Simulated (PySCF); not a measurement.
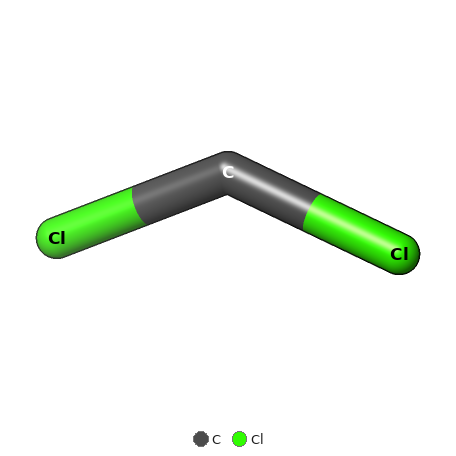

Rendered structure (stick style).

Charge +1, doublet.

> Count the atoms of each element.

CCl₂⁺, 3 atoms: 1 carbon and 2 chlorine.

> Count the bonded pairs by element.

2 C–Cl. Sticks follow a distance rule.

The parts below concern this one geometry. Atoms keep their numbers from picture to picture. Computed geometry: PBE0/def2-TZVP optimisation.

Shape

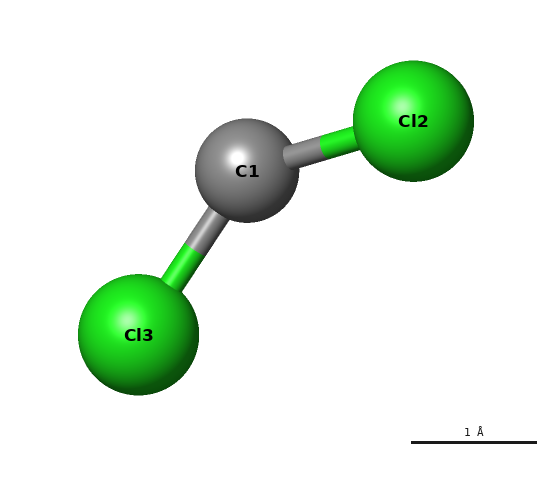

Atoms carry their numbers in the input.

Give these bond angles: Cl2–C1–Cl3.

```tsv
angle	degrees
Cl2–C1–Cl3	135.8
```

Electronic properties

Level of theory: UKS-based PBE0, C def2-TZVP, Cl def2-TZVP; non-relativistic; density fitting (PySCF 2.14.0).

What does the calculation give?

- HOMO energy (Kohn–Sham orbital): −14.61 eV
- ⟨S²⟩ of the determinant: 0.757
- mean static polarisability: 31.8 bohr³
- ideal-gas entropy at 298 K (rigid rotor, harmonic): 265.5 J/(mol K)
- harmonic zero-point energy: 14.3 kJ/mol

Vibrations

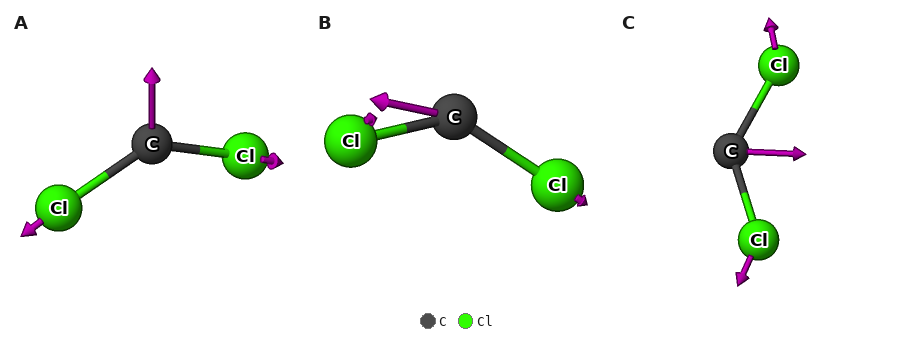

3 normal modes of one molecule or complex, as arrows. Harmonic vibrations computed with UKS-based PBE0, C def2-TZVP, Cl def2-TZVP; non-relativistic; density fitting (PySCF 2.14.0) at a stationary point of the same level.

> Match the panels to the wavenumbers 348 cm⁻¹, 766 cm⁻¹, 1275 cm⁻¹.

A: 766 cm⁻¹
B: 1275 cm⁻¹, out-of-phase stretching of 2 C–Cl bonds
C: 348 cm⁻¹, Cl–C–Cl bending

Spin distribution

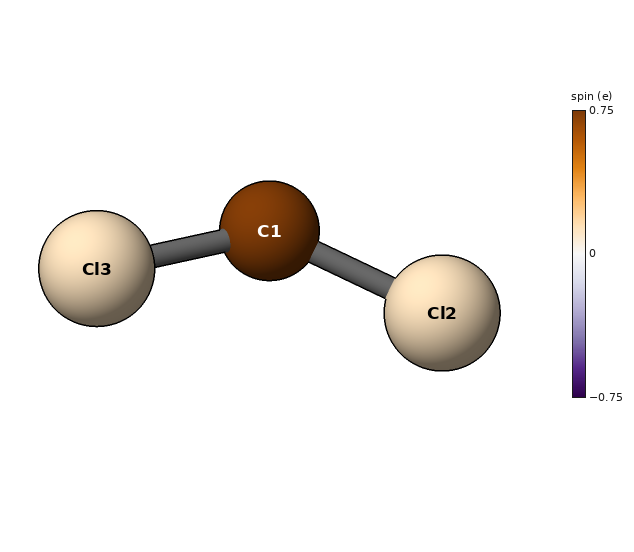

Atoms are coloured by their Mulliken spin populations. Method: UKS-based PBE0, C def2-TZVP, Cl def2-TZVP; non-relativistic; density fitting (PySCF 2.14.0).

List the Mulliken spin populations.

```
atom  value (e)
  C1       0.73
 Cl2       0.13
 Cl3       0.13
```

Charges

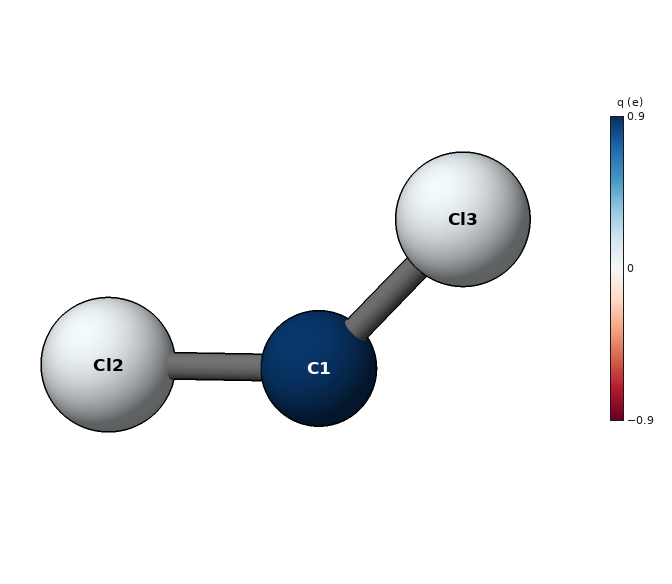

Atoms are coloured by their atomic polar tensor charges. Method: UKS-based PBE0, C def2-TZVP, Cl def2-TZVP; non-relativistic; density fitting (PySCF 2.14.0).

Give the atomic polar tensor charges atom by atom.

| atom | value (e) |
| --- | --- |
| C1 | 0.88 |
| Cl2 | 0.06 |
| Cl3 | 0.06 |

Mulliken values depend strongly on the basis set.

Time and hardware: the PySCF run behind this (3 atoms in its input) needed 26 s of wall time on 4 threads of Arm Neoverse N1. The host was shared with other jobs, which can slow a run.
